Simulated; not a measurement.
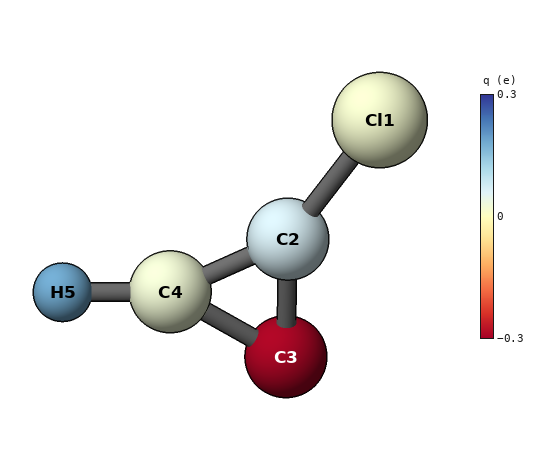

Atoms are coloured by their Mulliken charges. The geometry was computed by an optimisation with PBE0-D4/def2-TZVP. No frequency run is at hand to confirm it as a minimum. Method: RKS PBE0-D4/def2-TZVP.

Give the Mulliken charges atom by atom.

| atom | value (e) |
| --- | --- |
| Cl1 | 0.02 |
| C2 | 0.07 |
| C3 | −0.29 |
| C4 | 0.03 |
| H5 | 0.18 |

Mulliken values depend strongly on the basis set and can even reverse the polarity of a bond.

Timing: the PBE0-D4/def2-TZVP run behind this (5 atoms in its input) took 16 s (wall time) on 2 threads of Arm Neoverse V1. The host was shared, so the time is rough. The program was a development build.
